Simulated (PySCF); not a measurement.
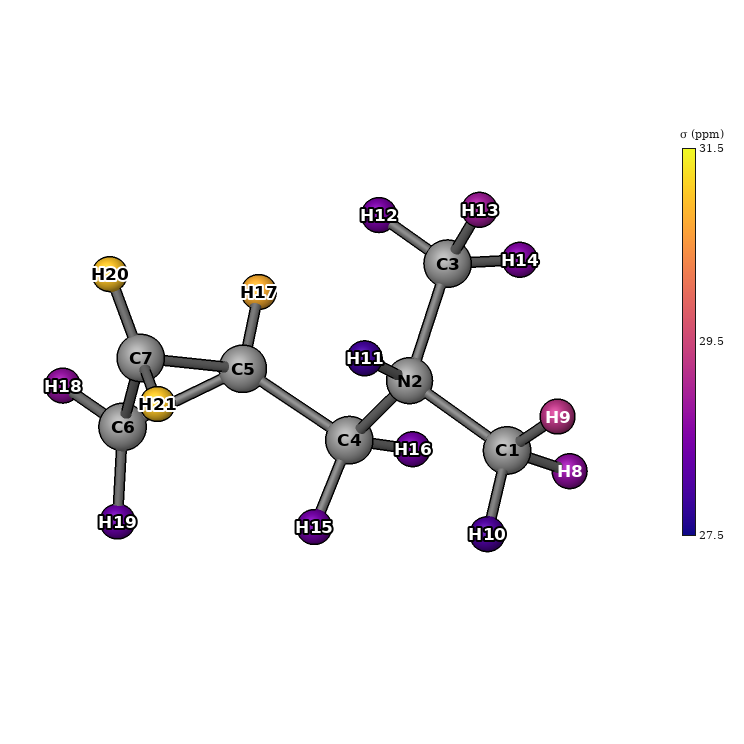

Atoms are coloured by their isotropic NMR shieldings (H only, the others grey). State: charge +1, singlet. Geometry: a frame of a GFN2-xTB molecular-dynamics simulation, not a minimum. Method: GIAO PBE0/pcSseg-1 NMR shielding, non-relativistic, gas phase (PySCF 2.14.0).

List the isotropic NMR shieldings of the H atoms.

```
atom  σ (ppm)
  H8    28.72
  H9    29.27
 H10    28.04
 H11    27.92
 H12    28.48
 H13    28.91
 H14    28.57
 H15    28.40
 H16    28.41
 H17    30.79
 H18    28.75
 H19    28.28
 H20    31.01
 H21    31.02
```

The PBE0/pcSseg-1 NMR shielding run behind this (21 atoms in its input) needed 73 s of wall time on one thread (processor not recorded).
